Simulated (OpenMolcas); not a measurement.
# Excited-state calculation of Si2H2OF2 (part 1 of 3)

System: Si2H2OF2.
Method: CASSCF/ANO-RCC-VDZP, DKH2 (OpenMolcas 26.06).

The geometry comes from this level: PBE0-D4/def2-TZVP.

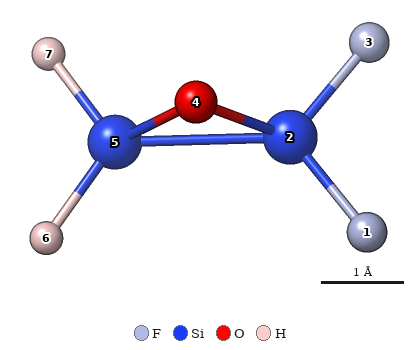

**Figure 1.** The structure as given in the input (ball-and-stick view, seen at a tilt; atoms are numbered from 1 in the order of the input). Bond lengths as drawn: F–Si 1.58 Å, H–Si 1.48 Å, O–Si 1.65 to 1.72 Å and Si–Si 2.17 Å.

Input:
```
&GATEWAY
  Coord
  coord.xyz
  Basis
  ANO-RCC-VDZP
  Group
  NoSym
  RICD

&SEWARD

&RASSCF
  FileOrb
  $CurrDir/step2.RasOrb
  Spin
  1
  Nactel
  8 0 0
  Inactive
  24
  Ras2
  7
  CIRoot
  5 5 1
  OrbListing
  Nothing

&RASSI
  NrOfJobIphs
  1 all
```

File coord.xyz:
```
7

F      0.424200    -1.612100     1.693800
Si     0.037900    -1.026000     0.280100
F     -0.194200    -2.288000    -0.639100
O      1.103500     0.077900    -0.322100
Si    -0.304800     1.058600    -0.232800
H     -0.202300     2.188800     0.720000
H     -0.802800     1.532800    -1.545500
```

Command:
```bash
export MOLCAS_MEM=1860
pymolcas step9.inp > step9.log
```

Output:
```
--- Start Module: gateway ---

                                              &GATEWAY

                       available to each process: 1.9 GB of memory, 1 thread

++    Symmetry information:
      ---------------------

                    Character Table for C1

                             E
                    a        1  x, y, xy, Rz, z, xz, Ry, yz, Rx, I
--

++    Basis set information:
      ----------------------

      Basis set label: F.ANO-RCC...3S2P1D.

      Electronic valence basis set:
      ------------------
      Associated Effective Charge   9.000000 au
      Associated Actual Charge      9.000000 au
      Nuclear Model: Point charge

      Shell  nPrim  nBasis  Cartesian Spherical Contaminant
         s      14       3        X
         p       9       2        X
         d       4       1                 X

      Basis set label: SI.ANO-RCC...4S3P1D.

      Electronic valence basis set:
      ------------------
      Associated Effective Charge  14.000000 au
      Associated Actual Charge     14.000000 au
      Nuclear Model: Point charge

      Shell  nPrim  nBasis  Cartesian Spherical Contaminant
         s      17       4        X
         p      12       3        X
         d       5       1                 X

      Basis set label: F.ANO-RCC...3S2P1D.

      Electronic valence basis set:
      ------------------
      Associated Effective Charge   9.000000 au
      Associated Actual Charge      9.000000 au
      Nuclear Model: Point charge

      Shell  nPrim  nBasis  Cartesian Spherical Contaminant
         s      14       3        X
         p       9       2        X
         d       4       1                 X

      Basis set label: O.ANO-RCC...3S2P1D.

      Electronic valence basis set:
      ------------------
      Associated Effective Charge   8.000000 au
      Associated Actual Charge      8.000000 au
      Nuclear Model: Point charge

      Shell  nPrim  nBasis  Cartesian Spherical Contaminant
         s      14       3        X
         p       9       2        X
         d       4       1                 X

      Basis set label: SI.ANO-RCC...4S3P1D.

      Electronic valence basis set:
      ------------------
      Associated Effective Charge  14.000000 au
      Associated Actual Charge     14.000000 au
      Nuclear Model: Point charge

      Shell  nPrim  nBasis  Cartesian Spherical Contaminant
         s      17       4        X
         p      12       3        X
         d       5       1                 X

      Basis set label: H.ANO-RCC...2S1P.

      Electronic valence basis set:
      ------------------
      Associated Effective Charge   1.000000 au
      Associated Actual Charge      1.000000 au
      Nuclear Model: Point charge

      Shell  nPrim  nBasis  Cartesian Spherical Contaminant
         s       8       2        X
         p       4       1        X
--

++    Molecular structure info:
      -------------------------

                    ************************************************
                    **** Cartesian Coordinates / bohr, angstrom ****
                    ************************************************

     Center  Label                x              y              z                     x              y              z
        1      F1               0.801622      -3.046427       3.200818              0.424200      -1.612100       1.693800
        2      SI2              0.071621      -1.938859       0.529312              0.037900      -1.026000       0.280100
        3      F3              -0.366985      -4.323693      -1.207724             -0.194200      -2.288000      -0.639100
        4      O4               2.085313       0.147210      -0.608681              1.103500       0.077900      -0.322100
        5      SI5             -0.575989       2.000464      -0.439928             -0.304800       1.058600      -0.232800
        6      H6              -0.382292       4.136233       1.360603             -0.202300       2.188800       0.720000
        7      H7              -1.517072       2.896572      -2.920572             -0.802800       1.532800      -1.545500

                    ***************************************
                    *    InterNuclear Distances / bohr    *
                    ***************************************

               1 F1            2 SI2           3 F3            4 O4            5 SI5           6 H6
    1 F1       0.000000
    2 SI2      2.982709        0.000000
    3 F3       4.736274        2.982801        0.000000
    4 O4       5.134147        3.114750        5.134354        0.000000
    5 SI5      6.373693        4.108174        6.374022        3.247392        0.000000
    6 H6       7.508572        6.148481        8.841204        5.087185        2.800167        0.000000
    7 H7       8.841210        6.148743        7.509247        5.087338        2.800400        4.599233

               7 H7
    7 H7       0.000000

                    *******************************************
                    *    InterNuclear Distances / angstrom    *
                    *******************************************

               1 F1            2 SI2           3 F3            4 O4            5 SI5           6 H6
    1 F1       0.000000
    2 SI2      1.578382        0.000000
    3 F3       2.506328        1.578431        0.000000
    4 O4       2.716873        1.648255        2.716983        0.000000
    5 SI5      3.372813        2.173952        3.372987        1.718446        0.000000
    6 H6       3.973365        3.253636        4.678564        2.692022        1.481785        0.000000
    7 H7       4.678567        3.253775        3.973722        2.692104        1.481908        2.433809

               7 H7
    7 H7       0.000000

                    **************************************
                    *    Valence Bond Angles / degree    *
                    **************************************
                          Atom centers                 Phi
                      1 F1       2 SI2      3 F3       105.11
                      6 H6       5 SI5      7 H7       110.41
--

            Nuclear Potential Energy            309.67652637 au

--- Stop Module: gateway /rc=_RC_ALL_IS_WELL_ ---
--- Module gateway spent 1 second ---

--- Start Module: seward ---

                                              &SEWARD

                       available to each process: 1.9 GB of memory, 1 thread

               SEWARD will generate:
                  Multipole Moment integrals up to order  2
                  Kinetic Energy integrals
                  Nuclear Attraction integrals (point charge)
                  One-Electron Hamiltonian integrals
                  Velocity integrals
                  Relativistic Douglas-Kroll-Hess integrals:
                    - Parametrization         : EXP
                    - DKH order of Hamiltonian: 2
                    - DKH order of Properties : 0
                         - multipole moment operators
                         - electric potential operators
                         - contact operators
                  Orbital angular momentum around (  0.2285  -1.1509   0.2595 )
                  Velocity quadrupole around (  0.2285  -1.1509   0.2595 )
                  Atomic mean-field integrals
                  RI decomposed two-electron repulsion integrals stored Cholesky style
                   - acCD auxiliary basis
                   - CD Threshold:   1.00E-04

                   Integrals are discarded if absolute value <: 1.00E-14
                   Integral cutoff threshold is set to       <: 1.00E-16

            Nuclear Potential Energy            309.67652637 au

      Basis set specifications :
      Symmetry species         a
      Basis functions           88

--- Stop Module: seward /rc=_RC_ALL_IS_WELL_ ---
--- Module seward spent 2 seconds ---

--- Start Module: rasscf ---

                                              &RASSCF

                       available to each process: 1.9 GB of memory, 1 thread

      Header of the ONEINT file:
      --------------------------

      OrdInt status: non-squared

      Cartesian coordinates in angstrom:
      -----------------------------------------------------
      No.  Label        X            Y            Z
      -----------------------------------------------------
       1   F1         0.42420000  -1.61210000   1.69380000
       2   SI2        0.03790000  -1.02600000   0.28010000
       3   F3        -0.19420000  -2.28800000  -0.63910000
       4   O4         1.10350000   0.07790000  -0.32210000
       5   SI5       -0.30480000   1.05860000  -0.23280000
       6   H6        -0.20230000   2.18880000   0.72000000
       7   H7        -0.80280000   1.53280000  -1.54550000
      -----------------------------------------------------
      Nuclear repulsion energy =  309.67652637

++    Wave function specifications:
      -----------------------------

      Number of closed shell electrons          48
      Number of electrons in active shells       8
      Max number of holes in RAS1 space          0
      Max nr of electrons in RAS3 space          0
      Number of inactive orbitals               24
      Number of active orbitals                  7
      Number of secondary orbitals              57
      Spin quantum number                      0.0
      State symmetry                             1
--

++    Orbital specifications:
      -----------------------

      Symmetry species                           1
                                                 a
      Frozen orbitals                            0
      Inactive orbitals                         24
      Active orbitals                            7
      RAS1 orbitals                              0
      RAS2 orbitals                              7
      RAS3 orbitals                              0
      Secondary orbitals                        57
      Deleted orbitals                           0
      Number of basis functions                 88
--

++    CI expansion specifications:
      ----------------------------

      Number of CSFs                           490
      Number of spin combinations              630
      Number of determinants                  1225
      Number of root(s) required                 5
      Root chosen for geometry opt.              5
      CI roots used                              1     2     3     4     5
      weights                                0.200 0.200 0.200 0.200 0.200
      highest root included in the CI            5
      max. size of the explicit Hamiltonian    200
--

++    Optimization specifications:
      ----------------------------

      RASSCF algorithm: LK RI/DF
      Maximum number of macro iterations       200
      Maximum number of SX iterations          100
      Threshold for RASSCF energy            1.000E-08
      Threshold for max MO rotation          1.000E-01
      Threshold for max BLB element          1.000E-04
      Level shift parameter                  5.000E-01
      Make Quasi-Newton update
--

      The MO-coefficients are taken from the file:
      step2.RasOrb
      Title: RASSCF average (pseudo-natural) orbitals

      Total molecular charge    0.00

      ************************************************************************************************************************
      *                                            Wave function control section                                             *
      ************************************************************************************************************************

                                         RASSCF iterations: Energy and convergence statistics
                                         ----------------------------------------------------

          iter iter root      energy       change     param      element    value   shift minimum  type update hh:mm:ss
 Nr of preliminary CI iterations:   4
        1   1    4    0  -854.26822537    0.00E+00   8.05E-05   16  30 1 -3.11E-05   0.32   0.00    SX    NO    0:00:00
        2   1    4    0  -854.26822539   -1.83E-08*  4.87E-05   31  40 1  1.04E-05   0.32   0.00    SX    NO    0:00:00
        3   1    4    0  -854.26822539   -3.78E-09   2.87E-05   31  40 1  6.13E-06   0.32   0.00    SX    NO    0:00:00
        4   7    4    0  -854.26822795   -2.56E-06* -9.64E-05   16  30 1  2.35E-05   0.32   0.00    SX    NO    0:00:00
        5   1    4    0  -854.26822796   -8.68E-09   1.06E-04   16  77 1  8.32E-06   0.32   1.38    QN   YES    0:00:00
      Convergence after  5 iterations
        6   3    4    0  -854.26822797   -3.74E-09   1.06E-04   16  77 1 -6.91E-06   0.32   1.38    QN   YES    0:00:00

      ************************************************************************************************************************
                                                      Wave function printout:
                       occupation of active orbitals, and spin coupling of open shells (u,d: Spin up or down)
      ************************************************************************************************************************

      Note: transformation to natural orbitals
      has been made, which may change the order of the CSFs.

      printout of CI-coefficients larger than  0.05 for root  1
      energy=    -854.477910
      conf/sym  1111111     Coeff  Weight
             1  2222000  -0.96670 0.93452
             2  222ud00  -0.08716 0.00760
             3  2220200   0.06581 0.00433
             4  222u0d0   0.13105 0.01717
             6  2220020   0.05983 0.00358
            19  22u200d   0.10447 0.01091
            25  22uu0dd   0.05295 0.00280
            85  2202002   0.06172 0.00381

      printout of CI-coefficients larger than  0.05 for root  2
      energy=    -854.261120
      conf/sym  1111111     Coeff  Weight
             1  2222000   0.08795 0.00773
             2  222ud00  -0.95734 0.91649
             3  2220200   0.12275 0.01507
             4  222u0d0   0.06619 0.00438
             6  2220020  -0.10022 0.01004
            19  22u200d  -0.10062 0.01013
           117  u2d2u0d  -0.06184 0.00382
           209  u2u2d0d   0.07941 0.00631
```

Timing: the OpenMolcas run behind this (7 atoms in its input) took 11 s of wall time on one thread of AMD EPYC 7R43 (Zen 3). The host was shared, so the time is rough.
